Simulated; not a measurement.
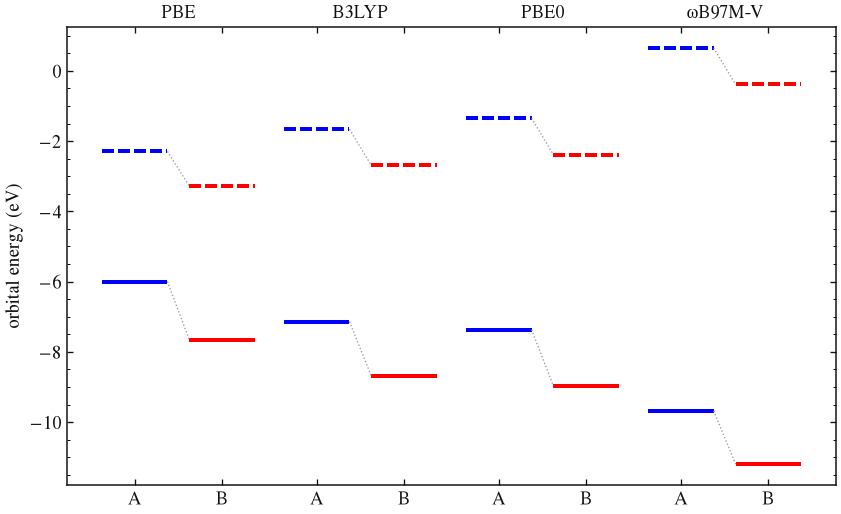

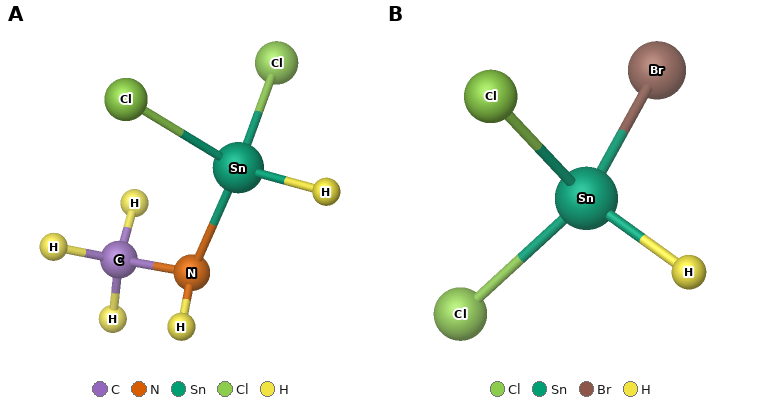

One change: A, CH₅Cl₂NSn (SMILES C[NH][SnH]([Cl])[Cl]), becomes B, SnHBrCl₂ (SMILES [Cl][SnH]([Cl])[Br]). CH₄N (bound through N) on Sn is replaced by Br. HOMO (solid) and LUMO (dashed) computed in def2-TZVPP at PBE0-D4/def2-TZVP geometries, both minima by their frequencies, gas phase. Empty levels above zero depend strongly on the basis.

What does the change do to HOMO and LUMO?

Answer. PBE: the HOMO falls by 1.65 eV, the LUMO falls by 0.99 eV, and the separation goes from 3.71 to 4.37 eV. B3LYP: the HOMO falls by 1.55 eV, the LUMO falls by 1.03 eV, and the separation goes from 5.47 to 6.00 eV. PBE0: the HOMO falls by 1.61 eV, the LUMO falls by 1.04 eV, and the separation goes from 6.02 to 6.59 eV. ωB97M-V: the HOMO falls by 1.51 eV, the LUMO falls by 1.04 eV, and the separation goes from 10.33 to 10.81 eV.

Do the functionals agree on the effect?

Answer. They agree on the direction for both levels; the HOMO shift lies between −1.65 and −1.51 eV and the LUMO shift between −1.04 and −0.99 eV, while the separations themselves differ by up to 6.6 eV between functionals.

Known limits of this run: core potentials past krypton; spin-orbit coupling is left out, and with Sn it can shift these values; one conformer of each flexible molecule.
